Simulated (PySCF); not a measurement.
**Si₂H₆: frequency calculation**

The run: frequency calculation of Si₂H₆. Method and program: RKS PBE0-D4/def2-TZVP, density fitting (PySCF 2.14.0).

The geometry comes from this level: PBE0-D4/def2-TZVP.

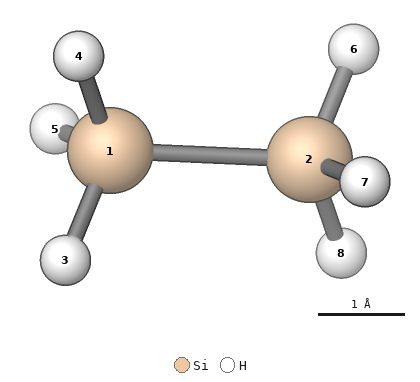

Fig. 1: The structure as given in the input (ball-and-stick view, seen at a tilt; atoms are numbered from 1 in the order of the input). Bond lengths as drawn: H–Si 1.49 Å and Si–Si 2.34 Å.

Input file:
```python
import json, numpy as np
from pyscf import gto, scf, dft, mp, cc
EV, BOHR = 27.211386245988, 0.529177210903
mol = gto.M(atom="""
Si 0.433745 1.172403 1.643882
Si 1.532024 -0.647982 0.669676
H -0.830741 1.465876 0.916963
H 0.108052 0.874829 3.064583
H 1.300889 2.380233 1.597437
H 2.790209 -0.940425 1.407451
H 0.665526 -1.856597 0.708483
H 1.870035 -0.350131 -0.748222
""", basis="def2-tzvp", charge=0, spin=0, max_memory=8670, verbose=0)
def mean_field(mol, dm=None):
    mf = dft.RKS(mol, xc="pbe0").density_fit()
    mf.conv_tol = 1e-9; mf.grids.level = 4
    mf.kernel(dm0=dm)
    if not mf.converged: mf = mf.newton().run(mf.mo_coeff, mf.mo_occ)
    assert mf.converged
    return mf
def d4(mol):
    from pyscf.dispersion.dftd4 import DFTD4Dispersion
    real = gto.M(atom=[(mol.atom_pure_symbol(i), mol.atom_coord(i)) for i in range(8)], unit='B', charge=mol.charge, spin=None, basis='def2-svp', verbose=0)
    r = DFTD4Dispersion(real, xc="pbe0", atm=True).get_dispersion(grad=True); return r["energy"], r["gradient"]
def energy_and_gradient(mol, dm=None):
    mf = mean_field(mol, dm); e, g = d4(mol)
    return mf, (mf.e_tot + e) * EV, (mf.nuc_grad_method().kernel()[:8] + g) * EV / BOHR
out = {}
from pyscf.hessian import thermo
mf = mean_field(mol); n = mol.natm; h = mf.Hessian().kernel(); x0 = mol.atom_coords()
for i in range(n):
    for a in range(3):
        g = []
        for s in (1, -1):
            x = x0.copy(); x[i, a] += s * 0.005; g.append(d4(mol.set_geom_(x, unit='B', inplace=False))[1])
        h[i, :, a, :] += (g[0] - g[1]) / 0.01
for i in range(n): h[i, i] -= h[i].sum(0)  # translational sum rule: the analytic Hessian lacks the grid's response
w = thermo.harmonic_analysis(mol, h, imaginary_freq=False)['freq_wavenumber']; r = w[w > 0] * 1.239842e-4; T = [298.15, 498.15, 698.15, 898.15]
print("Vibrations: " + " ".join(f"{a:.2f}" for a in w) + f" cm⁻¹, zero-point energy {r.sum() / 2:.6f} eV")
A = [r.sum() / 2 + 8.617333e-5 * t * np.log(1 - np.exp(-r / 8.617333e-5 / t)).sum() for t in T]
out.update(energy=(mf.e_tot + d4(mol)[0]) * EV, converged=True, hessian=(h.transpose(0, 2, 1, 3).reshape(3 * n, -1) * EV / BOHR**2).round(5).tolist(), temperatures=T, free_energy=A)
out['s2'] = mf.spin_square()[0]; out['nelec'] = mol.nelec
print(f"Total energy {out['energy']:.6f} eV, <S^2> {out['s2']:.4f}")
json.dump(out, open("out.json", "w"), default=float)
```

Machine: 4 threads of Arm Neoverse V2, 23 GiB of memory available, shared host.

Launched with:
```bash
OMP_NUM_THREADS=4 python run.py
```

Log:
```
Vibrations: 135.07 361.50 361.68 432.35 625.02 625.12 836.18 909.34 931.35 931.40 945.49 945.54 2210.84 2218.32 2220.50 2220.68 2230.24 2230.43 cm⁻¹, zero-point energy 1.324835 eV
Total energy -15846.342026 eV, <S^2> 0.0000
```

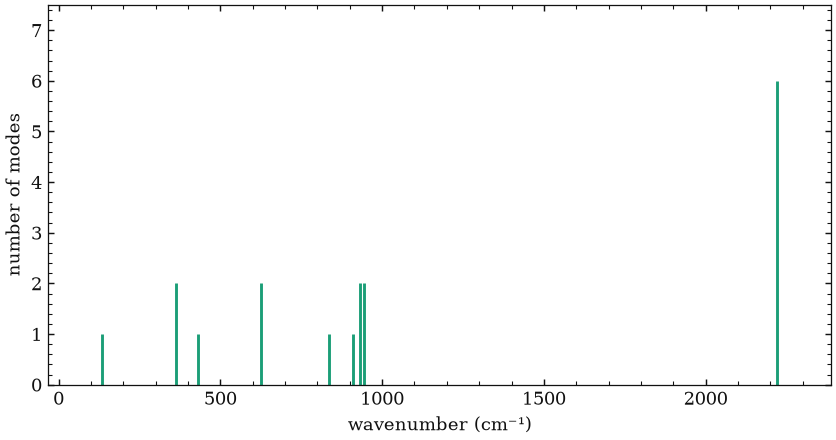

Fig. 2: Harmonic vibrational wavenumbers from the force constants; neighbouring modes closer than 10 cm⁻¹ are counted in one stick. 18 modes from 135 to 2230 cm⁻¹, none imaginary.

Summary:

- outcome: converged
- total energy: −15846.3420 eV
- wall time: 69 s (CPU time 4.2 min)
- peak memory: 1.5 GiB
